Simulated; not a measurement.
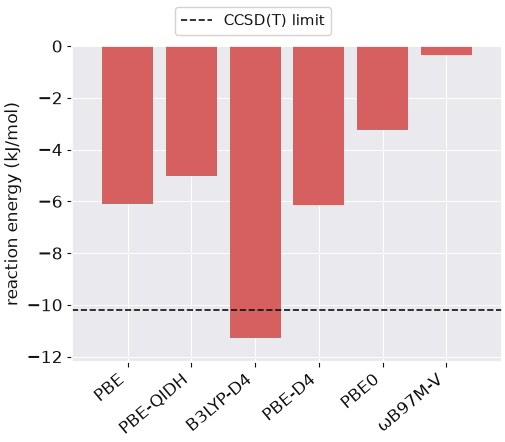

Electronic reaction energy of SiH₄S₂O (O[SiH2]SS) + InHBr₂ ([Br][InH][Br]) → SiH₄O (O[SiH3]) + InHS₂Br₂ (S[S][In]([Br])[Br]) (SMILES in brackets) at several levels (functionals in def2-TZVPP unless a basis is named), isolated molecules at PBE0-D4 triple-zeta geometries, minima by their frequencies, no zero-point or thermal terms. The line is frozen-core CCSD(T) at the basis limit (MP2 extrapolated from triple and quadruple zeta, plus CCSD(T) less MP2 in a smaller set). PBE-QIDH holds a correlation term that converges slowly with the basis, so part of the distance to the limit is basis error. No dispersion term is added to PBE, PBE-QIDH and PBE0. Core potentials past Kr.

### What range do the values span, the line included?

From −11.3 kJ/mol (B3LYP-D4) to −0.3 kJ/mol (ωB97M-V).

### Give the values.

```csv
level,kJ/mol,less CCSD(T) limit
PBE,−6.1,4.1
PBE-QIDH,−5.0,5.2
B3LYP-D4,−11.3,−1.1
PBE-D4,−6.1,4.1
PBE0,−3.2,7.0
ωB97M-V,−0.3,9.8
CCSD(T) limit,−10.2,0.0
```

Known limits of this run: no scalar relativity up to krypton; outer-core shells are correlated without core-valence functions, which makes the correlated values less sure; spin-orbit coupling is left out, and with In it can shift these values; one conformer of each flexible molecule.
